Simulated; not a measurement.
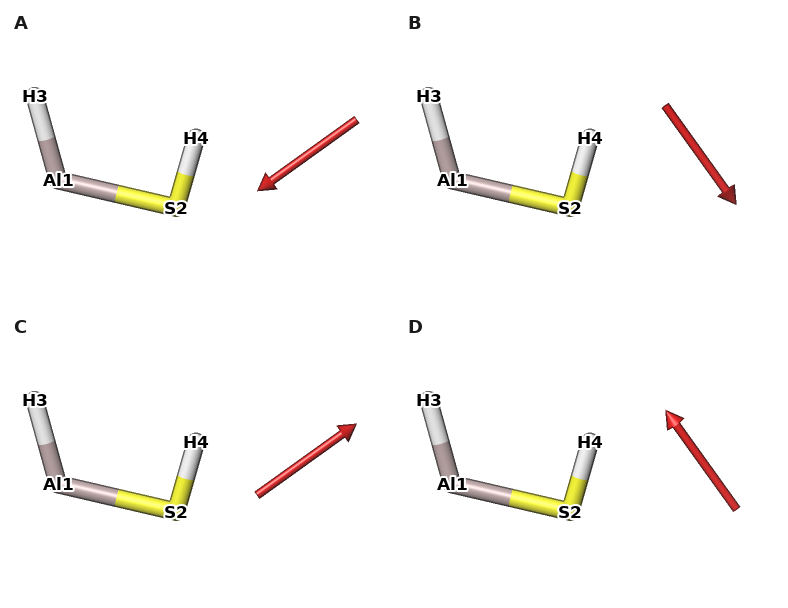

The same molecule four times, each with an arrow. Charge 0, doublet. Computed geometry: PBE-D4/def2-SVP optimisation. No frequency run is at hand to confirm it as a minimum. Properties computed with UKS PBE-D4/def2-SVP.

**Which arrow points along the dipole moment, from the negative to the positive end?**

D. The dipole moment is 0.84 D; it points from the side of S2 to the side of H3 (the outermost atoms at the two ends).

Timing: the run behind this (4 atoms in its input) needed 15 s of wall time on 2 threads (processor not recorded). The program was a development build.
